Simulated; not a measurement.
## Geometry relaxation, with input and output: C2H5Si

The run: geometry relaxation of C2H5Si, multiplicity 2, SMILES C=C[SiH2]. Method and program: PBE0/def2-SVP, UKS.

The geometry comes from this level: PBE0-D4/def2-TZVP. Figures and captions count atoms from 1; the log counts them from 0 in places.

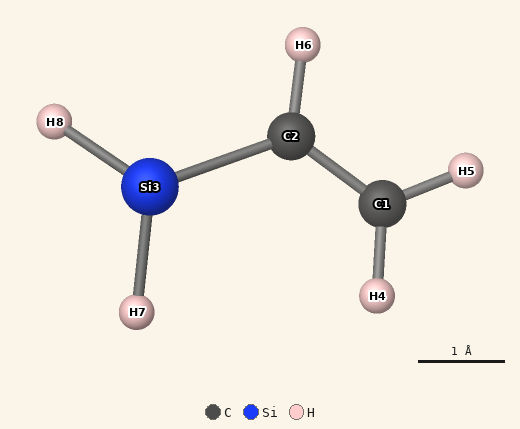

**Figure 1.** The input geometry (ball-and-stick view, seen on its broad side; atoms are numbered from 1 in the order of the input).

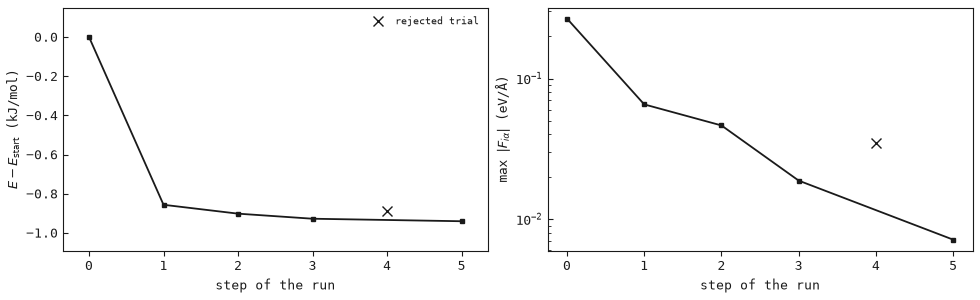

**Figure 2.** Progress of the relaxation, step by step (the first geometry is step 0 here and step 1 in the log).

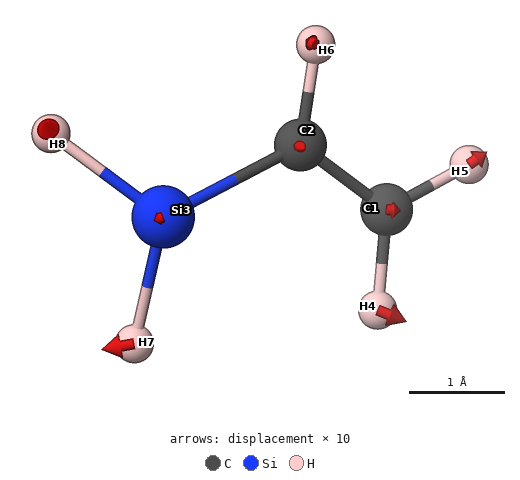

**Figure 3.** The starting structure with the displacements as red arrows, magnified 10 times (ball-and-stick view, seen at a tilt). The two geometries are laid on each other by the best rigid fit. The atom that moves furthest after the best rigid fit is H7 (0.036 Å). Largest moves by element: H 0.036 Å, C 0.016 Å, Si 0.011 Å. Distances before and after: C1–H4 1.086 → 1.096 Å, C2–Si3 1.837 → 1.846 Å, C1–C2 1.338 → 1.347 Å, Si3–H7 1.487 → 1.495 Å. Over 5 geometry steps the energy falls by 0.94 kJ/mol. Largest force component: 0.27 eV/Å at the start, 0.0071 eV/Å at the end. The line search rejected the trial step at point 4 (counted from 0) and went back. (Atoms are counted from 1 in the order of the input.)

The input and output of the run follow.

### Input
```yaml
crystal:
  periodic: [false, false, false]
  atoms:
    - {symbol: C, position_ang: [-0.408600, 0.930200, -0.877900]}
    - {symbol: C, position_ang: [-0.357700, 0.348900, 0.326600]}
    - {symbol: Si, position_ang: [0.886400, -0.913500, 0.807600]}
    - {symbol: H, position_ang: [0.266200, 0.644900, -1.679900]}
    - {symbol: H, position_ang: [-1.129000, 1.708400, -1.111700]}
    - {symbol: H, position_ang: [-1.056700, 0.689200, 1.089200]}
    - {symbol: H, position_ang: [1.531500, -1.544100, -0.375100]}
    - {symbol: H, position_ang: [0.360000, -1.921200, 1.765400]}
basis:
  gaussian: {orbitals: def2-SVP}
magnetization: {spin_polarized: true, initial_magnetization: 1}
hamiltonian: {xc: pbe0}
relax: {}
```

Launch command:
```bash
dft run job.yaml --threads 1 --pin off --max-ram 3480MiB --events-out events.jsonl --progress --plain --runs-dir runs
```

### Log
```
The last accepted step is kept in runs//last_step.txt (removed where the run ends without a failure and the disk answers)
Functional definition: PBE0
  name "PBE0"
  parameter a = 0.25
  parameter kappa = 0.804
  parameter beta = 0.06672455060314922
  exchange = (1 - a)*pbe_x(kappa = kappa, mu = beta*pi^2/3) + a*exact_x
  correlation = pbe_c(beta = beta)
781 factors; integrals over basis functions are off by at most 2.6e-4 eV
mean field evaluation 1: about -10013.0394 eV, gradient 3.5e1 eV
mean field evaluation 2: about -9994.0924 eV, gradient 6.1e1 eV
mean field evaluation 4: about -10020.7853 eV, gradient 2.8e0 eV
mean field evaluation 8: about -10020.8739 eV, gradient 1.3e-1 eV
mean field evaluation 16: about -10020.8741 eV, gradient 4.0e-4 eV
mean field -10020.87407837 eV, -368.2603299877 hartree, gradient 7.5e-5 eV, S^2 0.764154; 0 other end points of the search recorded, 0 dependent functions left out
the calculation of the forces begins
reference -10020.87410320 eV, -368.2603309001 hartree; 16, 15 occupied and 55, 56 virtual orbitals, 781 factors
relax step   1: F+E_penalty+E_count = -10020.87407837 eV  Δ(F+E_penalty+E_count) = +0.000e0 eV  max|allowed force component| = 2.670e-1 eV/Å  Δτ_max = 0.0000 Å  (28 SCF iters, accepted)
these checks for a lower state are left out or cut short: starts, cluster_reference, orbital_swaps, neighbouring_geometries, increment
781 factors; integrals over basis functions are off by at most 2.7e-4 eV
mean field -10020.88295704 eV, -368.2606562730 hartree, gradient 8.7e-6 eV, S^2 0.765018; 0 other end points of the search recorded, 0 dependent functions left out
the calculation of the forces begins
reference -10020.88298198 eV, -368.2606571893 hartree; 16, 15 occupied and 55, 56 virtual orbitals, 781 factors
relax step   2: F+E_penalty+E_count = -10020.88295704 eV  Δ(F+E_penalty+E_count) = -8.879e-3 eV  max|allowed force component| = 6.547e-2 eV/Å  Δτ_max = 0.0175 Å  (35 SCF iters, accepted)
these checks for a lower state are left out or cut short: starts, cluster_reference, orbital_swaps, neighbouring_geometries, increment
781 factors; integrals over basis functions are off by at most 2.7e-4 eV
mean field evaluation 32: about -10020.8834 eV, gradient 9.2e-6 eV
mean field -10020.88342733 eV, -368.2606735557 hartree, gradient 9.2e-6 eV, S^2 0.765184; 0 other end points of the search recorded, 0 dependent functions left out
the calculation of the forces begins
reference -10020.88345227 eV, -368.2606744720 hartree; 16, 15 occupied and 55, 56 virtual orbitals, 781 factors
relax step   3: F+E_penalty+E_count = -10020.88342733 eV  Δ(F+E_penalty+E_count) = -4.703e-4 eV  max|allowed force component| = 4.638e-2 eV/Å  Δτ_max = 0.0183 Å  (33 SCF iters, accepted)
these checks for a lower state are left out or cut short: starts, cluster_reference, orbital_swaps, neighbouring_geometries, increment
781 factors; integrals over basis functions are off by at most 2.7e-4 eV
mean field -10020.88369508 eV, -368.2606833951 hartree, gradient 8.9e-6 eV, S^2 0.765317; 0 other end points of the search recorded, 0 dependent functions left out
the calculation of the forces begins
reference -10020.88372001 eV, -368.2606843113 hartree; 16, 15 occupied and 55, 56 virtual orbitals, 781 factors
relax step   4: F+E_penalty+E_count = -10020.88369508 eV  Δ(F+E_penalty+E_count) = -2.677e-4 eV  max|allowed force component| = 1.879e-2 eV/Å  Δτ_max = 0.0209 Å  (33 SCF iters, accepted)
these checks for a lower state are left out or cut short: starts, cluster_reference, orbital_swaps, neighbouring_geometries, increment
781 factors; integrals over basis functions are off by at most 2.7e-4 eV
mean field -10020.88329810 eV, -368.2606688065 hartree, gradient 1.9e-5 eV, S^2 0.765282; 0 other end points of the search recorded, 0 dependent functions left out
the calculation of the forces begins
reference -10020.88332300 eV, -368.2606697217 hartree; 16, 15 occupied and 55, 56 virtual orbitals, 781 factors
relax step   5: F+E_penalty+E_count = -10020.88329810 eV  Δ(F+E_penalty+E_count) = +3.970e-4 eV  max|allowed force component| = 3.470e-2 eV/Å  Δτ_max = 0.0182 Å  (28 SCF iters, rejected (line search))
these checks for a lower state are left out or cut short: starts, cluster_reference, orbital_swaps, neighbouring_geometries, increment
781 factors; integrals over basis functions are off by at most 2.7e-4 eV
mean field -10020.88382760 eV, -368.2606882653 hartree, gradient 2.0e-5 eV, S^2 0.765233; 0 other end points of the search recorded, 0 dependent functions left out
the calculation of the forces begins
reference -10020.88385252 eV, -368.2606891811 hartree; 16, 15 occupied and 55, 56 virtual orbitals, 781 factors
relax step   6: F+E_penalty+E_count = -10020.88382760 eV  Δ(F+E_penalty+E_count) = -1.325e-4 eV  max|allowed force component| = 7.146e-3 eV/Å  Δτ_max = 0.0044 Å  (28 SCF iters, accepted)
781 factors; integrals over basis functions are off by at most 2.7e-4 eV
mean field evaluation 64: about -10020.8838 eV, gradient 1.5e-2 eV
mean field -10020.88382760 eV, -368.2606882653 hartree, gradient 2.0e-5 eV, S^2 0.765233; 1 other end points of the search recorded, 0 dependent functions left out
the calculation of the forces begins
reference -10020.88385252 eV, -368.2606891811 hartree; 16, 15 occupied and 55, 56 virtual orbitals, 781 factors
Total energy: -10020.88385252 eV, -368.2606891811 hartree
Atom 0 at    -0.411730     0.943654    -0.886221 Å, force     0.007146    -0.001721     0.000977 eV/Å
Atom 1 at    -0.358431     0.343780     0.318375 Å, force    -0.004743     0.005515    -0.002054 eV/Å
Atom 2 at     0.890324    -0.924174     0.807766 Å, force     0.001395    -0.004482     0.001072 eV/Å
Atom 3 at     0.270797     0.672112    -1.699415 Å, force    -0.002196     0.000809    -0.002403 eV/Å
Atom 4 at    -1.142822     1.727888    -1.110404 Å, force    -0.001890    -0.001057     0.000488 eV/Å
Atom 5 at    -1.066233     0.676856     1.089335 Å, force    -0.000532    -0.000127     0.001943 eV/Å
Atom 6 at     1.539279    -1.578741    -0.369123 Å, force     0.001312     0.000766    -0.000711 eV/Å
Atom 7 at     0.370916    -1.918575     1.793888 Å, force    -0.000492     0.000297     0.000689 eV/Å
Dipole moment:    -0.079596     0.097874    -0.057924 e Å
```

### Trajectory as extended XYZ (Å, eV, eV/Å), 6 frames, from step=1 to step=6
```
8
Properties=species:S:1:pos:R:3:forces:R:3 step=1 energy=-10020.87408
C    -0.4086    0.9302   -0.8779   -0.0156   0.0739  -0.1292
C    -0.3577    0.3489    0.3266    0.1011  -0.1567   0.1551
Si    0.8864   -0.9135    0.8076    0.0939  -0.0259   0.0864
H     0.2662    0.6449   -1.6799    0.2133  -0.0784  -0.2670
H    -1.1290    1.7084   -1.1117   -0.2315   0.2458  -0.0746
H    -1.0567    0.6892    1.0892   -0.2068   0.0962   0.2333
H     1.5315   -1.5441   -0.3751    0.0746  -0.0616  -0.1042
H     0.3600   -1.9212    1.7654   -0.0290  -0.0934   0.1002
8
Properties=species:S:1:pos:R:3:forces:R:3 step=2 energy=-10020.88296
C    -0.4101    0.9375   -0.8832   -0.0019   0.0061  -0.0047
C    -0.3561    0.3514    0.3266   -0.0047  -0.0397  -0.0115
Si    0.8847   -0.9224    0.8094    0.0628  -0.0061   0.0335
H     0.2693    0.6550   -1.6922    0.0466  -0.0190  -0.0638
H    -1.1399    1.7171   -1.1167   -0.0478   0.0655  -0.0079
H    -1.0609    0.6905    1.0942   -0.0510   0.0262   0.0590
H     1.5401   -1.5559   -0.3734    0.0104  -0.0196  -0.0196
H     0.3650   -1.9303    1.7795   -0.0144  -0.0134   0.0149
8
Properties=species:S:1:pos:R:3:forces:R:3 step=3 energy=-10020.88343
C    -0.4138    0.9374   -0.8864    0.0074   0.0133   0.0190
C    -0.3639    0.3420    0.3212    0.0133   0.0464  -0.0190
Si    0.8888   -0.9218    0.8113   -0.0182  -0.0207  -0.0078
H     0.2646    0.6552   -1.7001   -0.0120   0.0048   0.0114
H    -1.1332    1.7332   -1.1111   -0.0010  -0.0314   0.0002
H    -1.0644    0.6872    1.0940    0.0022  -0.0111  -0.0123
H     1.5456   -1.5619   -0.3696    0.0024  -0.0021   0.0045
H     0.3684   -1.9284    1.7848    0.0059   0.0008   0.0040
8
Properties=species:S:1:pos:R:3:forces:R:3 step=4 energy=-10020.88370
C    -0.4123    0.9452   -0.8863    0.0188  -0.0110  -0.0184
C    -0.3588    0.3437    0.3172   -0.0091   0.0001   0.0184
Si    0.8877   -0.9271    0.8064    0.0130   0.0102   0.0063
H     0.2716    0.6749   -1.6987   -0.0085   0.0005  -0.0101
H    -1.1449    1.7279   -1.1109    0.0046   0.0049   0.0058
H    -1.0657    0.6789    1.0880   -0.0043  -0.0133   0.0075
H     1.5413   -1.5809   -0.3688   -0.0094   0.0009   0.0036
H     0.3733   -1.9199    1.7974   -0.0051   0.0077  -0.0131
8
Properties=species:S:1:pos:R:3:forces:R:3 step=5 energy=-10020.88330 accepted=F
C    -0.4083    0.9489   -0.8853   -0.0272  -0.0197  -0.0192
C    -0.3574    0.3426    0.3159   -0.0125  -0.0246   0.0038
Si    0.8927   -0.9236    0.8058   -0.0080  -0.0060  -0.0023
H     0.2685    0.6747   -1.7024    0.0245   0.0267   0.0110
H    -1.1400    1.7335   -1.1064   -0.0050  -0.0053  -0.0042
H    -1.0734    0.6628    1.0847    0.0204   0.0347   0.0105
H     1.5352   -1.5870   -0.3695    0.0058   0.0004   0.0000
H     0.3748   -1.9091    1.8015    0.0020  -0.0063   0.0005
8
Properties=species:S:1:pos:R:3:forces:R:3 step=6 energy=-10020.88383
C    -0.4117    0.9437   -0.8862    0.0071  -0.0017   0.0010
C    -0.3584    0.3438    0.3184   -0.0047   0.0055  -0.0021
Si    0.8903   -0.9242    0.8078    0.0014  -0.0045   0.0011
H     0.2708    0.6721   -1.6994   -0.0022   0.0008  -0.0024
H    -1.1428    1.7279   -1.1104   -0.0019  -0.0011   0.0005
H    -1.0662    0.6769    1.0893   -0.0005  -0.0001   0.0019
H     1.5393   -1.5787   -0.3691    0.0013   0.0008  -0.0007
H     0.3709   -1.9186    1.7939   -0.0005   0.0003   0.0007
```

### Summary

| quantity | value |
| --- | --- |
| outcome | converged |
| total energy | −368.260689 hartree |
| basis functions | 71 |
| largest force | 0.008 eV/Å |
| ⟨S²⟩ | 0.765 |
| SCF solution under orbital rotations | stable |
| dipole moment | 0.67 D |
| hardware | 1 thread of Intel Xeon @ 2.50GHz (Skylake/Cascade Lake), 32 GiB of memory available, shared host |
| wall time | 24 s |
| peak memory | 0.18 GiB |
